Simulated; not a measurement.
# Scatterers in a Ir chain started as a strip of triangles, part 3 of 4

Which defect blocks the current most, and in which spin?

DFT PBE, plane waves, PAW; relaxation of a chain's period (the session's first sound run).

So far, absolute moment (μB): step 2 (the relaxed wire) 1.30; step 3 (channels of the lead, other starting moments, k-mesh 1×1×33) 1.42.

**4. Relaxation of the scattering region**

This step: DFT PBE, plane waves, PAW; relaxation of a junction in a chain, ends held.

System of this step: Ir chain started as a strip of triangles, one Ir replaced by B. The cell holds 18 atoms: 17 Ir and 1 B. Its edges and angles: a = 9.000 Å, b = 7.500 Å, c = 21.940 Å, α = 90.0°, β = 90.0°, γ = 90.0°. Regions: held atoms, 12 atoms (12 Ir); free atoms, 6 atoms (5 Ir and 1 B). Vacuum lies along a and b. The structure's axis is c.

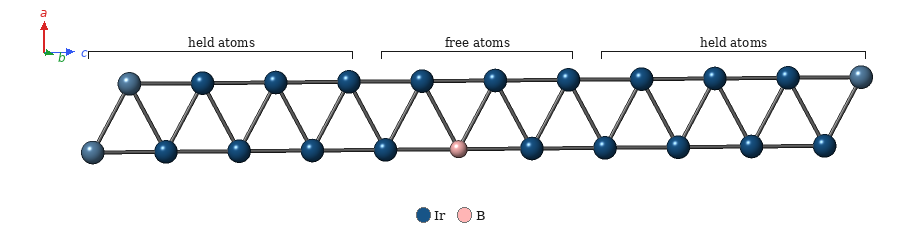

The cell of this step (iridium blue, boron pink). Some periodic images of atoms are drawn too.

6 atoms at the defect are free to relax, while 12 stay where the perfect chain has them, so that the ends still repeat as a lead.

The input, input.yaml:

```yaml
crystal:
  lattice:
    - [9.0, 0.0, 0.0]
    - [0.0, 7.5, 0.0]
    - [0.0, 0.0, 21.9395191068]
  atoms:
    - { symbol: Ir, position: [0.375548242, 0.5, 0.0], spin: 0.5 }
    - { symbol: Ir, position: [0.624451758, 0.5, 0.055555556], spin: 0.5 }
    - { symbol: Ir, position: [0.375548242, 0.5, 0.111111111], spin: 0.5 }
    - { symbol: Ir, position: [0.624451758, 0.5, 0.166666667], spin: 0.5 }
    - { symbol: Ir, position: [0.375548242, 0.5, 0.222222222], spin: 0.5 }
    - { symbol: Ir, position: [0.624451758, 0.5, 0.277777778], spin: 0.5 }
    - { symbol: Ir, position: [0.375548242, 0.5, 0.333333333], spin: 0.5 }
    - { symbol: Ir, position: [0.624451758, 0.5, 0.388888889], spin: 0.5 }
    - { symbol: B, position: [0.375548242, 0.5, 0.444444444] }
    - { symbol: Ir, position: [0.624451758, 0.5, 0.5], spin: 0.5 }
    - { symbol: Ir, position: [0.375548242, 0.5, 0.555555556], spin: 0.5 }
    - { symbol: Ir, position: [0.624451758, 0.5, 0.611111111], spin: 0.5 }
    - { symbol: Ir, position: [0.375548242, 0.5, 0.666666667], spin: 0.5 }
    - { symbol: Ir, position: [0.624451758, 0.5, 0.722222222], spin: 0.5 }
    - { symbol: Ir, position: [0.375548242, 0.5, 0.777777778], spin: 0.5 }
    - { symbol: Ir, position: [0.624451758, 0.5, 0.833333333], spin: 0.5 }
    - { symbol: Ir, position: [0.375548242, 0.5, 0.888888889], spin: 0.5 }
    - { symbol: Ir, position: [0.624451758, 0.5, 0.944444444], spin: 0.5 }
magnetization:
  spin_polarized: true
kpoints:
  mp_grid: { grid: [1, 1, 3] }
scf:
  occupations: { method: fermi_dirac, width: 0.05 }
hamiltonian:
  xc: pbe
relax:
  constraints: [{ sites: [0, 1, 2, 3, 4, 5, 12, 13, 14, 15, 16, 17] }]
  f_tol: 0.03
  max_steps: 40
```

Launch:

```sh
$ dft run input.yaml --threads 4 --pin off --max-ram 8192MiB --backend cpu --events-out ev --progress --plain --runs-dir out
```

Numbers of over 12 decimals in the logs are rounded to 6 here.

Output:

```text
Warning: crystal.symmetry: narrowed to the stabiliser of the relax constraints — unitary ops 4 → 2; lowered at sites 5, 11 (the operations that carried what is held of a site onto what its image site leaves free; the constrained walk keeps no symmetry that its constraints do not admit)
[...]
Crystal: 18 atoms, lattice volume = 1480.918 Å³
Basis set: ecut = 420 eV, 29011 PW (Γ), exchange–correlation on 128×108×300 points (8 copies of the dense FFT grid, shifted against one another)
Bands: 181, of which v1, the nominal top of the filled ones, is band 146 counted from 1 (145 counted from 0)
Symmetry: 2 space group operations
k-points: 2 of 3 (time reversal used)
[...]
Starting moments: Σ|m| = 8.5 μB on 17 of 18 sites
[...]
SCF iter   1: F=—  HF=-202999.802958 eV  |F-HF|=—  |Δ(HF+E_count)|=         —  Δρ=1.30e-2 (↑1.30e-2 ↓1.20e-2)  dr2=1.48e1  dr2_m=2.12e-1  M=8.537 μB ∫|m|=8.549 μB  β_m=0.30  ethr=3.10e-3  ⟨swp⟩=6.0  Hψ=2611  notcnv=0  defer=15
[...]
SCF iter  12: F=-203003.689061 eV  HF=-203003.689066 eV  |F-HF|=5.13e-6  |Δ(HF+E_count)|=   4.22e-6  Δρ=1.45e-5 (↑1.07e-5 ↓1.45e-5)  dr2=7.16e-6  dr2_m=1.49e-6  M=11.914 μB ∫|m|=12.032 μB  ethr=7.71e-9  ⟨swp⟩=1.8  Hψ=2491  notcnv=0
SCF 1 converged in 12 iterations: F = -203003.689061 eV  dr2 = 7.16e-6
[...]
relax step   1: F+E_penalty+E_count = -203003.68906073 eV  Δ(F+E_penalty+E_count) = +0.000e0 eV  max|allowed force component| = 2.150e0 eV/Å  Δτ_max = 0.0000 Å  (12 SCF iters, dr2 threshold 2.25e-5 eV, accepted)
[...]
SCF iter   8: F=-203004.658431 eV  HF=-203004.658452 eV  |F-HF|=2.11e-5  |Δ(HF+E_count)|=   1.62e-5  Δρ=2.42e-5 (↑1.70e-5 ↓2.42e-5)  dr2=2.69e-5  dr2_m=3.92e-6  M=12.430 μB ∫|m|=12.558 μB  ethr=1.51e-8  ⟨swp⟩=1.2  Hψ=1842  notcnv=0
SCF 2 converged in 8 iterations: F = -203004.658431 eV  dr2 = 2.69e-5
[...]
relax step   2: F+E_penalty+E_count = -203004.65843095 eV  Δ(F+E_penalty+E_count) = -9.694e-1 eV  max|allowed force component| = 1.489e0 eV/Å  Δτ_max = 0.1906 Å  (8 SCF iters, dr2 threshold 1.00e-4 eV, accepted)
SCF iter   1: F=—  HF=-203004.960802 eV  |F-HF|=—  |Δ(HF+E_count)|=         —  Δρ=1.79e-3 (↑1.75e-3 ↓1.79e-3)  dr2=2.78e-1  dr2_m=7.32e-3  M=12.551 μB ∫|m|=12.692 μB  β_m=0.30  ethr=1.79e-3  ⟨swp⟩=4.0  Hψ=1479  notcnv=0  defer=43
[...]
SCF iter   7: F=-203004.920042 eV  HF=-203004.920051 eV  |F-HF|=8.97e-6  |Δ(HF+E_count)|=   2.52e-5  Δρ=2.17e-5 (↑2.04e-5 ↓2.17e-5)  dr2=1.70e-5  dr2_m=3.99e-6  M=12.750 μB ∫|m|=12.908 μB  ethr=2.28e-8  ⟨swp⟩=2.0  Hψ=2290  notcnv=0
SCF 3 converged in 7 iterations: F = -203004.920042 eV  dr2 = 1.70e-5
[...]
relax step   3: F+E_penalty+E_count = -203004.92004219 eV  Δ(F+E_penalty+E_count) = -2.616e-1 eV  max|allowed force component| = 5.056e-1 eV/Å  Δτ_max = 0.1949 Å  (7 SCF iters, dr2 threshold 1.00e-4 eV, accepted)
[...]
relax step   4: F+E_penalty+E_count = -203005.07625775 eV  Δ(F+E_penalty+E_count) = -1.562e-1 eV  max|allowed force component| = 3.424e-1 eV/Å  Δτ_max = 0.1943 Å  (10 SCF iters, dr2 threshold 2.95e-5 eV, accepted)
[...]
relax step   5: F+E_penalty+E_count = -203005.24939137 eV  Δ(F+E_penalty+E_count) = -1.731e-1 eV  max|allowed force component| = 5.207e-1 eV/Å  Δτ_max = 0.2000 Å  (11 SCF iters, dr2 threshold 1.35e-5 eV, accepted)
[...]
relax step   6: F+E_penalty+E_count = -203005.33266520 eV  Δ(F+E_penalty+E_count) = -8.327e-2 eV  max|allowed force component| = 3.219e-1 eV/Å  Δτ_max = 0.1982 Å  (8 SCF iters, dr2 threshold 1.00e-4 eV, accepted)
[...]
relax step   7: F+E_penalty+E_count = -203005.34050860 eV  Δ(F+E_penalty+E_count) = -7.843e-3 eV  max|allowed force component| = 4.138e-2 eV/Å  Δτ_max = 0.0381 Å  (6 SCF iters, dr2 threshold 3.96e-5 eV, accepted)
SCF iter   1: F=—  HF=-203005.342246 eV  |F-HF|=—  |Δ(HF+E_count)|=         —  Δρ=2.61e-4 (↑2.49e-4 ↓2.61e-4)  dr2=2.87e-3  dr2_m=2.57e-4  M=15.009 μB ∫|m|=15.206 μB  β_m=0.65  ethr=1.47e-5  ⟨swp⟩=3.0  Hψ=1276  notcnv=0  defer=48
[...]
SCF iter   9: F=-203005.341270 eV  HF=-203005.341270 eV  |F-HF|=1.62e-8  |Δ(HF+E_count)|=   1.02e-8  Δρ=7.11e-7 (↑5.91e-7 ↓7.11e-7)  dr2=2.26e-8  dr2_m=3.13e-9  M=15.021 μB ∫|m|=15.219 μB  ethr=2.58e-11  ⟨swp⟩=2.0  Hψ=2213  notcnv=0
SCF 8 converged in 9 iterations: F = -203005.341270 eV  dr2 = 2.26e-8
relax step   8: F+E_penalty+E_count = -203005.34127048 eV  Δ(F+E_penalty+E_count) = -7.619e-4 eV  max|allowed force component| = 2.797e-2 eV/Å  Δτ_max = 0.0215 Å  (9 SCF iters, accepted)
SCF converged after 9 iterations
Magnetization: 15.0213 μB (153.5106 up, 138.4894 down)
Absolute magnetization: 15.2189 μB (∫|ρ↑−ρ↓|, with the PAW one-centre terms)
[...]
Per-site moments (μB) at R_I (Å): [(0.594564, 1.005561), (0.641760, 1.005561), (0.725901, 1.005561), (0.657487, 1.005561), (0.845247, 1.005561), (0.557426, 1.005561), (0.594930, 0.843107), (0.393900, 0.897378), (-0.014731, 0.833579), (0.425364, 0.906377), (0.588404, 0.833579), (0.461458, 1.011057), (0.778309, 1.005561), (0.696392, 1.005561), (0.753905, 1.005561), (0.625310, 1.005561), (0.630620, 1.005561), (0.581651, 1.005561)]
Free energy (F): -203005.341270 eV
[...]
Internal energy: -203004.961825 eV  (E = F + TS)
E sigma→0 (E₀):  -203005.151548 eV
Entropy (-TS):   -0.379446 eV (-21.080 meV/atom)
Fermi energy:    -0.317931 eV
[...]
--- Forces (eV/Å), atoms counted from 1 ---
  atom   1  Ir     0.10350184     0.00000000     0.04716134
  atom   2  Ir     0.04129581     0.00000000     0.19576554
  atom   3  Ir     0.14496962     0.00000000    -0.00316944
  atom   4  Ir    -0.55183870     0.00000000     0.17090322
  atom   5  Ir     0.73563663     0.00000000     0.54607373
  atom   6  Ir    -0.33852760     0.00000000     0.13620139
  atom   7  Ir    -0.00375336     0.00000000    -0.02095554
  atom   8  Ir     0.01040206     0.00000000     0.02797438
  atom   9  B     -0.01747939     0.00000000    -0.01332449
  atom  10  Ir    -0.00662829     0.00000000     0.02690146
  atom  11  Ir     0.01878563     0.00000000    -0.01439696
  atom  12  Ir     0.01081497     0.00000000     0.00429921
  atom  13  Ir     0.28727821     0.00000000    -0.49124286
  atom  14  Ir    -0.60946947     0.00000000    -0.32107176
  atom  15  Ir     0.34995972     0.00000000    -0.04531325
  atom  16  Ir     0.01761990     0.00000000    -0.17309386
  atom  17  Ir     0.02542934     0.00000000    -0.04609501
  atom  18  Ir    -0.21805796     0.00000000    -0.02661070
  max |Σ_I F_I| component: 6.11e-5 eV/Å
--- Relaxed structure (8 steps of the walk, 8 accepted, 0 SCFs on fresh bases) ---
  F+E_penalty+E_count = -203005.34127048 eV   max|allowed force component| = 2.797e-2 eV/Å
  atoms:
    - { symbol: Ir, position: [0.375548, 0.5, -5.555553914281406e-11] }
    - { symbol: Ir, position: [0.624451758, 0.5, 0.055556] }
    - { symbol: Ir, position: [0.375548, 0.5, 0.111111] }
    - { symbol: Ir, position: [0.624451758, 0.5, 0.166667] }
    - { symbol: Ir, position: [0.375548, 0.5, 0.222222] }
    - { symbol: Ir, position: [0.624451758, 0.5, 0.277778] }
    - { symbol: Ir, position: [0.415162, 0.5, 0.351104] }
    - { symbol: Ir, position: [0.673440, 0.5, 0.388853] }
    - { symbol: B, position: [0.468803, 0.5, 0.441629] }
    - { symbol: Ir, position: [0.668853, 0.5, 0.499038] }
    - { symbol: Ir, position: [0.406830, 0.5, 0.530158] }
    - { symbol: Ir, position: [0.608130, 0.5, 0.608546] }
    - { symbol: Ir, position: [0.375548, 0.5, 0.666667] }
    - { symbol: Ir, position: [0.624451758, 0.5, 0.722222] }
    - { symbol: Ir, position: [0.375548, 0.5, 0.777778] }
    - { symbol: Ir, position: [0.624451758, 0.5, 0.833333] }
    - { symbol: Ir, position: [0.375548, 0.5, 0.888889] }
    - { symbol: Ir, position: [0.624451758, 0.5, 0.944444] }
```

It took 95 s on 4 threads of AMD EPYC 9R45, shared host; peak memory 4 GiB; 4.9 min of CPU time.

Relaxation path:

```csv
step,energy less that of the first step (eV),largest force component (eV/Å)
1,0.0000,2.1504
2,-0.9694,1.4893
3,-1.2310,0.5056
4,-1.3872,0.3424
5,-1.5603,0.5207
6,-1.6436,0.3219
7,-1.6514,0.0414
8,-1.6522,0.0280
```

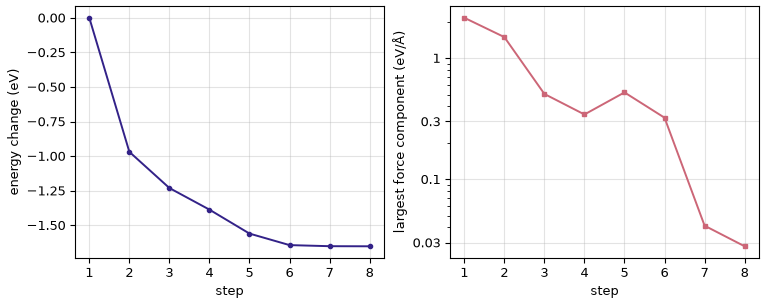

Energy and largest force along the relaxation.

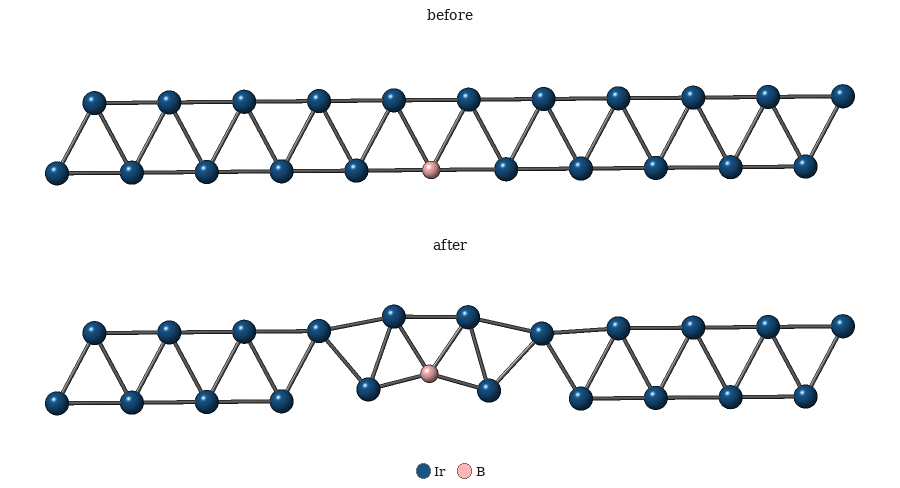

The structure before and after the relaxation, drawn at the same scale.

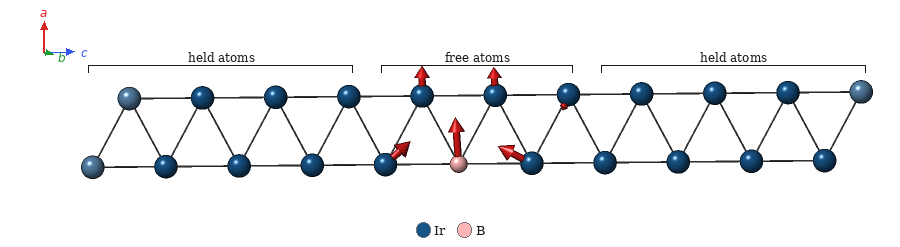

Displacements in the relaxation, exaggerated; the longest in the cell stands for 0.84 Å. Some periodic images of atoms are drawn too.

The atoms that moved most (Å):

```
atom      dx     dy      dz  length
  B9   0.839  0.000  -0.062   0.842
Ir11   0.282  0.000  -0.557   0.624
 Ir7   0.357  0.000   0.390   0.528
 Ir8   0.441  0.000  -0.001   0.441
Ir10   0.400  0.000  -0.021   0.400
Ir12  -0.147  0.000  -0.056   0.157
```

Numbers from this step:

```yaml
energy_at_zero_smearing: -203005.1515 eV
total_moment: 15.02 μB
absolute_moment: 15.22 μB
```

Site moment by atom:

```csv
atom,site moment (μB)
Ir1,0.595
Ir2,0.642
Ir3,0.726
Ir4,0.657
Ir5,0.845
Ir6,0.557
Ir7,0.595
Ir8,0.394
B9,-0.015
Ir10,0.425
Ir11,0.588
Ir12,0.461
Ir13,0.778
Ir14,0.696
Ir15,0.754
Ir16,0.625
Ir17,0.631
Ir18,0.582
```

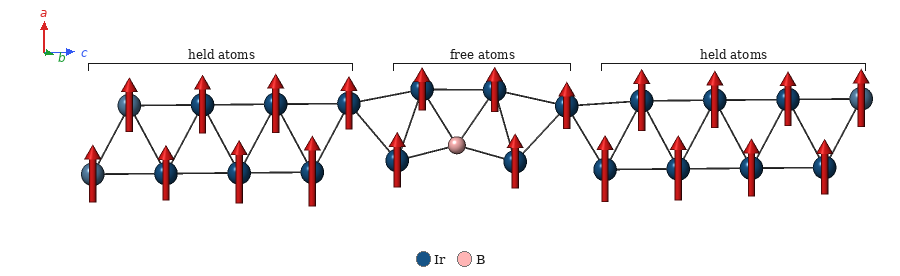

Site moment as arrows, the longest 0.845 μB. Up and down stand for the sign. Arrows give size and sign along the axis of quantisation, drawn up and down the page. Some periodic images of atoms are drawn too.

The largest force component on a free atom ends at 0.028 eV/Å, under the limit of 0.03. B ends nearest to Ir at 2.02 Å, Ir at 2.04 Å, Ir at 2.18 Å and Ir at 2.20 Å. 2 atoms of the wire itself, hydrogen apart, moved by over 0.45 Å, up to 0.62 Å.

[end of part 3 of 4]

[Logs are printed without paths, hosts, clocks, repeated set-up lines and the standing remarks that a program may print on its own settings, such as how far it seeks lower states.]

[Hosts, paths, dates, database ids (printed as entryN), source tags and the programs' standing remarks are cut or masked in the printed files.]
